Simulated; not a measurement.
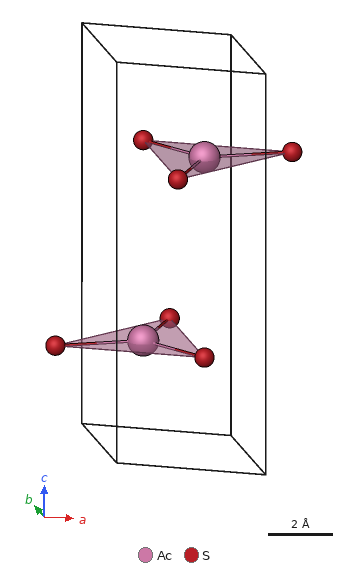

A crystal of AcS (built on the hBN type) (coarse preliminary run), before the relaxation. A polyhedral model of the cell of the calculation, seen slightly off an axis.

Case: volume 67.569 Å^3/atom.

Theory: DFT PBEsol, scalar-relativistic, plane waves, PAW.

Input
```yaml
crystal:
  lattice:
    - [4.8953658289, 0.0, 0.0]
    - [-2.4476829144, 4.2395111686, 0.0]
    - [0.0, 0.0, 13.0228199232]
  atoms:
    - { symbol: Ac, position: [0.3333333333, 0.6666666667, 0.25] }
    - { symbol: Ac, position: [0.6666666667, 0.3333333333, 0.75] }
    - { symbol: S, position: [0.3333333333, 0.6666666667, 0.75] }
    - { symbol: S, position: [0.6666666667, 0.3333333333, 0.25] }
basis:
  ecutwfc: 600
  ecutrho_ratio: 5
kpoints:
  mp_grid: { grid: [4, 4, 2] }
hamiltonian:
  xc: pbesol
scf:
  occupations: { method: gaussian, width: 0.05 }
output:
  forces: true
  stress: true
  eigenvalues: true
relax:
  f_tol: 0.01
  max_steps: 40
  cell: { stress_tol: 0.1, fix: [volume] }
```

Question: What does the optimiser find from here?

Answer: No atom moves by more than 0.005 Å relative to the cell. The drawn cell changes at constant volume: a = b 4.895 → 4.910 Å (+0.3 %), c 13.023 → 12.945 Å (−0.6 %). Among the contacts that change: Ac1–S4 2.826 → 2.835 Å. The space group stays P6_3/mmc (No. 194). The energy falls by 0.4 meV per atom in 1 accepted move (2 points after the start). All forces vanish by symmetry, so only the cell relaxes. Pressure: −0.71 GPa at the start and −0.92 GPa at the end. The SCF was repeated once at an unchanged geometry on a basis and grid sized afresh for the cell, which shifted the energy by less than 0.05 meV per atom at most.

Step by step:

| step | E − E(0), meV/atom | pressure, GPa | note |
| --- | --- | --- | --- |
| 0 | 0.00 | -0.71 |  |
| 1 | -0.45 | -0.92 |  |
| 2 | -0.45 | -0.92 | same geometry, new basis |

Final geometry:

```
CELL_PARAMETERS angstrom
4.90997 0.00000 0.00000
-2.45499 4.25216 0.00000
0.00000 0.00000 12.94546
ATOMIC_POSITIONS crystal
Ac 0.33333 0.66667 0.25000
Ac 0.66667 0.33333 0.75000
S 0.33333 0.66667 0.75000
S 0.66667 0.33333 0.25000
```

Time and hardware: the PBEsol fixed-volume relaxation behind this (4 atoms in its input) took 18 s on 4 threads (processor not recorded). The program was a development build.
